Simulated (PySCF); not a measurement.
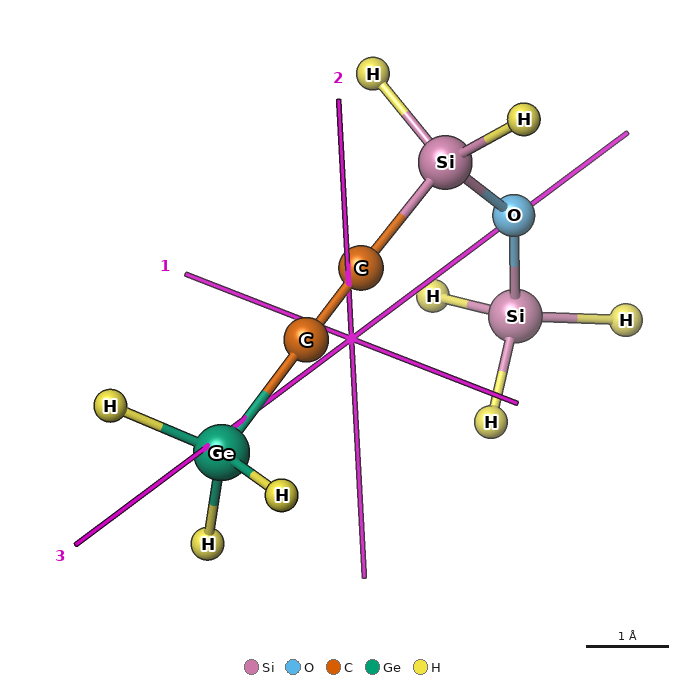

The three principal axes of inertia are drawn and numbered. Depth is shown by fading: the farther an atom, the more it takes the colour of the background. Computed geometry: PBE0-D3(BJ)/def2-SVP optimisation. No frequency run is at hand to confirm it as a minimum. Masses are those of the most abundant isotopes; constants are for the rigid equilibrium geometry.

### Which line is the a axis (least moment of inertia), which b and which c?

a is line 3, b is line 2, c is line 1; the moments are 170, 1163, 1314 u Å².

### Classify the rotor and give the rotational constants (cm⁻¹).

An asymmetric top (C1): A = 0.0991, B = 0.0145, C = 0.0128 cm⁻¹. Ray's parameter κ is −0.96, close to the prolate limit.

Time and hardware: the PBE0-D3(BJ)/def2-SVP geometry optimisation behind this (14 atoms in its input) took 73 s of wall time on one thread (processor not recorded).
